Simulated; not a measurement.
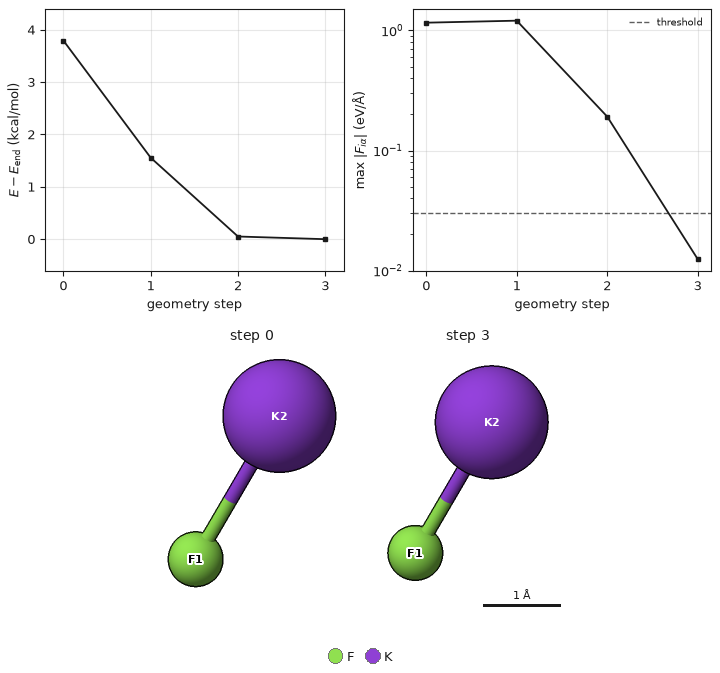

First and last geometry of a relaxation of KF (coarse preliminary run), with the history of the run. Style: ball-and-stick. Shown from a free direction.

The start comes from a force field.

All numbers below come from RKS PBE-D4/def2-SVP.

Input
```yaml
crystal:
  periodic: [false, false, false]
  atoms:
    - {symbol: F, position_ang: [1.016400, -0.387500, 0.505700]}
    - {symbol: K, position_ang: [-0.986900, 0.327300, -0.501600]}
basis:
  gaussian: {orbitals: def2-SVP}
hamiltonian: {xc: pbe, dispersion: d4}
relax: {f_tol: 0.03, max_steps: 200}
```

Launched with:
```bash
dft run in.yaml --threads 2 --pin off --events-out ev --progress --plain --max-ram 32768MiB --backend cpu
```

Question: What do the curves and the structures tell?

Answer: It converged. Over 3 geometry steps the energy falls by 3.79 kcal/mol. The largest force component goes from 1.2 to 0.012 eV/Å. The largest moves after the best rigid fit, 0.10 Å, are those of F1 and K2. Largest moves by element: K 0.10 Å, F 0.10 Å. Near-neighbour distances that change, for instance: F1–K2 2.353 → 2.147 Å.

| step | E − E(0), kcal/mol | largest force component, eV/Å |
| --- | --- | --- |
| 0 | 0.00 | 1.1612 |
| 1 | -2.24 | 1.2069 |
| 2 | -3.74 | 0.1917 |
| 3 | -3.79 | 0.0125 |

Timing: a run of the calculation behind this (2 atoms in its input) took 1.2 s on 2 threads (processor not recorded). The program was a development build.
